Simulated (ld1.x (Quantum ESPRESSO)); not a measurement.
# A TM potential for Ho, from input to tests

Task: generate the file, and judge it by its errors in other configurations, its logarithmic derivatives, its ghosts and its cutoff.

Method: ld1.x (Quantum ESPRESSO) 7.5, PBEsol, scalar-relativistic.

## 1. Settings

Typed settings, in words:

```json
{
  "element": "holmium (Ho, Z = 67)",
  "type": "norm-conserving Troullier–Martins (Kleinman–Bylander form)",
  "frozen core": "[Xe]",
  "valence charge": "13",
  "reference configuration": "4f11 5d0 6s2 6p0",
  "partial waves": "6s (bound): rc 2.70 bohr; 6p (bound, empty): rc 3.40 bohr; 4f (bound): rc 0.85 bohr; 5d (bound, empty): rc 3.75 bohr",
  "local potential": "the d channel",
  "core correction": "Bessel-smoothed model core inside 0.60 bohr"
}
```

An earlier all-electron run gives the scale for the radii.

All-electron outer shells of the reference configuration (PBEsol, scalar-relativistic, ld1.x):

```
shell  level (eV)  outermost node (bohr)  outermost maximum (bohr)
   5s      -50.42                   0.61                      1.13
   5p      -25.90                   0.66                      1.29
   6s       -3.81                   1.54                      3.43
   4f       -3.19                      –                      0.53
   6p       -1.13                   1.90                      4.75
   5d       -1.06                   0.75                      2.11
```

## 2. Generation

Ho.in reads:

```
 &input
   title='Ho', zed=67., rel=1, dft='PBESOL', iswitch=3,
   config='[Xe] 4f11 5d0 6s2 6p0',
   nld=4, rlderiv=4.05, eminld=-2.0, emaxld=5.0, deld=0.02
 /
 &inputp
   pseudotype=2, tm=.true., lloc=2,
   nlcc=.true., new_core_ps=.true., rcore=0.60,
   file_pseudopw='Ho.UPF', file_wfcaegen='ae.wfc', file_wfcncgen='nc.wfc', file_beta='beta', file_chi='chi'
 /
4
6S  1  0   2.00   0.00  2.70  2.70  0.0
6P  2  1   0.00   0.00  3.40  3.40  0.0
4F  4  3  11.00   0.00  0.85  0.85  0.0
5D  3  2   0.00   0.00  3.75  3.75  0.0
 &test
   configts(1)='4f11 5d0 6s2 6p0'
 /
```

The run is started by

```console
ld1.x < Ho.in > Ho.out
```

Output in Ho.out (without the banner and most projector matrices):

```text
     Program LD1 v.7.5
     --------------------------- All-electron run ----------------------------

     Ho
     scalar relativistic calculation

     atomic number is 67.00
     dft =PBESOL   lsd =0 sic =0 latt =0  beta=0.20 tr2=1.0E-14
     Exchange-correlation= PBESOL
                           (   1   4  10   8   0   0   0)
     mesh =1265 r(mesh) =  99.01857 a.u. xmin = -7.00 dx = 0.01250
     1 Ry =  13.60569312 eV, c = 137.03599908

     n l     nl                  e(Ry)          e(Ha)          e(eV)
     1 0     1S 1( 2.00)     -4077.6071     -2038.8036    -55478.6712
     2 0     2S 1( 2.00)      -682.0641      -341.0320     -9279.9548
     2 1     2P 1( 6.00)      -604.2869      -302.1434     -8221.7421
     3 0     3S 1( 2.00)      -152.3181       -76.1590     -2072.3932
     3 1     3P 1( 6.00)      -128.5556       -64.2778     -1749.0882
     4 0     4S 1( 2.00)       -30.0656       -15.0328      -409.0635
     4 1     4P 1( 6.00)       -22.2458       -11.1229      -302.6697
     3 2     3D 1(10.00)       -98.4044       -49.2022     -1338.8605
     5 0     5S 1( 2.00)        -3.7056        -1.8528       -50.4178
     5 1     5P 1( 6.00)        -1.9033        -0.9517       -25.8962
     4 2     4D 1(10.00)       -11.6885        -5.8443      -159.0303
     4 3     4F 1(11.00)        -0.2342        -0.1171        -3.1868
     5 2     5D 1( 0.00)        -0.0778        -0.0389        -1.0587
     6 0     6S 1( 2.00)        -0.2797        -0.1399        -3.8059
     6 1     6P 1( 0.00)        -0.0828        -0.0414        -1.1269

     final scf error:  9.6E-15 reached in  30 iterations

     Etot =  -25224.498643 Ry,  -12612.249321 Ha, -343196.787715 eV

     Ekin =   27281.050654 Ry,   13640.525327 Ha,  371177.603276 eV
     Encl =  -61828.697018 Ry,  -30914.348509 Ha, -841222.277822 eV
     Eh   =    9855.420429 Ry,    4927.710215 Ha,  134089.825957 eV
     Exc  =    -532.272708 Ry,    -266.136354 Ha,   -7241.939126 eV

     normalization and overlap integrals

     s(1S/1S) =  1.000000  <r> =   0.0207  <r2> =    0.0006  r(max) =   0.0132
     s(2S/2S) =  1.000000  <r> =   0.0881  <r2> =    0.0092  r(max) =   0.0749
     s(2P/2P) =  1.000000  <r> =   0.0781  <r2> =    0.0074  r(max) =   0.0605
     s(3S/3S) =  1.000000  <r> =   0.2299  <r2> =    0.0604  r(max) =   0.2113
     s(3P/3P) =  1.000000  <r> =   0.2289  <r2> =    0.0607  r(max) =   0.2086
     s(4S/4S) =  1.000000  <r> =   0.5189  <r2> =    0.3040  r(max) =   0.4821
     s(4P/4P) =  1.000000  <r> =   0.5503  <r2> =    0.3446  r(max) =   0.5068
     s(3D/3D) =  1.000000  <r> =   0.2079  <r2> =    0.0507  r(max) =   0.1687
     s(5S/5S) =  1.000000  <r> =   1.2765  <r2> =    1.8369  r(max) =   1.1278
     s(5P/5P) =  1.000000  <r> =   1.5214  <r2> =    2.6431  r(max) =   1.2941
     s(4D/4D) =  1.000000  <r> =   0.5966  <r2> =    0.4134  r(max) =   0.5261
     s(4F/4F) =  1.000001  <r> =   0.8560  <r2> =    1.0308  r(max) =   0.5261
     s(5D/5D) =  1.000000  <r> =   3.5465  <r2> =   16.4025  r(max) =   2.1071
     s(6S/6S) =  1.000000  <r> =   4.0473  <r2> =   18.6789  r(max) =   3.4308
     s(6P/6P) =  1.000000  <r> =   5.8534  <r2> =   39.7455  r(max) =   4.7484

     ------------------------ End of All-electron run ------------------------

     --------------------- Generating NC pseudopotential ---------------------

      Generating local pot.: lloc=2, matching radius rcloc =   3.7500

      Computing core charge for nlcc:

       r > 0.60 : true rho core
      Core charge pseudized with two Bessel functions
      Integrated core pseudo-charge :  34.17

      Wfc   6S  rcut= 2.706  Using Troullier-Martins method

      Wfc   6P  rcut= 3.388  Using Troullier-Martins method

      Wfc   4F  rcut= 0.857  Using Troullier-Martins method

     ------------------- End of pseudopotential generation -------------------

     [... the all-electron block is printed once more ...]


     Computing logarithmic derivative in   4.06160
     Computing logarithmic derivative in   4.06160
     Computing the partial wave expansion
     R is outside the sphere for l=    0 j= 0.00
     R is outside the sphere for l=    1 j= 0.00
       no projector for channel:   2
     R is outside the sphere for l=    3 j= 0.00

     ---------------------- Testing the pseudopotential ----------------------

     Ho
     scalar relativistic calculation

     atomic number is 67.00   valence charge is 13.00
     dft =PBESOL   lsd =0 sic =0 latt =0  beta=0.20 tr2=1.0E-14
     mesh =1265 r(mesh) =  99.01857 xmin = -7.00 dx = 0.01250

     n l     nl             e AE (Ry)        e PS (Ry)    De AE-PS (Ry)
     4 3     4F   1(11.00)       -0.23422       -0.23402       -0.00021
     3 2     5D   1( 0.00)       -0.07781       -0.07781       -0.00000
     1 0     6S   1( 2.00)       -0.27972       -0.27972       -0.00000
     2 1     6P   1( 0.00)       -0.08283       -0.08283       -0.00000

     eps = 1.1E-15  iter = 14

     Etot =  -25224.498643 Ry,  -12612.249321 Ha, -343196.787715 eV
     Etotps =  -261.919593 Ry,    -130.959797 Ha,   -3563.597611 eV

     Ekin =     431.693441 Ry,     215.846720 Ha,    5873.488478 eV
     Encl =    -307.666989 Ry,    -153.833494 Ha,   -4186.022636 eV
     Ehrt =     146.822363 Ry,      73.411182 Ha,    1997.620016 eV
     Ecxc =    -154.434844 Ry,     -77.217422 Ha,   -2101.193100 eV
     (Ecc =    -114.031687 Ry,     -57.015843 Ha,   -1551.480137 eV)
     Epseu=    -378.333564 Ry,    -189.166782 Ha,   -5147.490370 eV

     ---------------------- End of pseudopotential test ----------------------
```

Wall time 2.3 s (1 thread of Neoverse-V1, shared host). This counts the later configuration tests of the new file too.

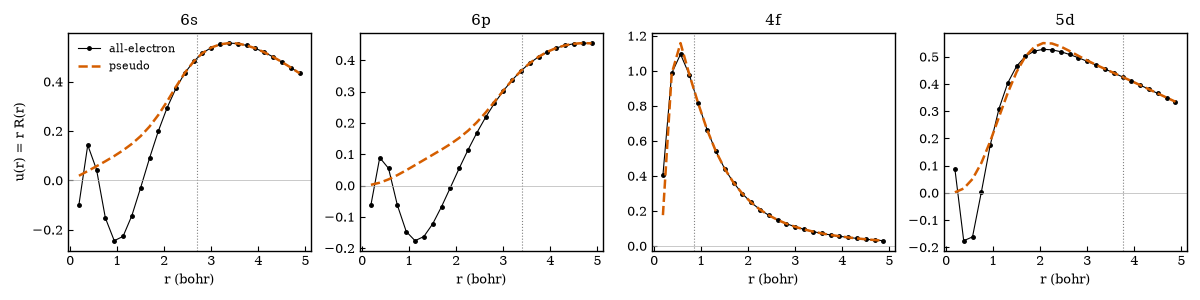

All-electron and pseudo partial waves (6s, 6p, 4f, 5d), with the matching radii dotted. The curves join 26 sampled radii, too few to resolve the innermost nodes.

(Continued in part 2 of 2.)
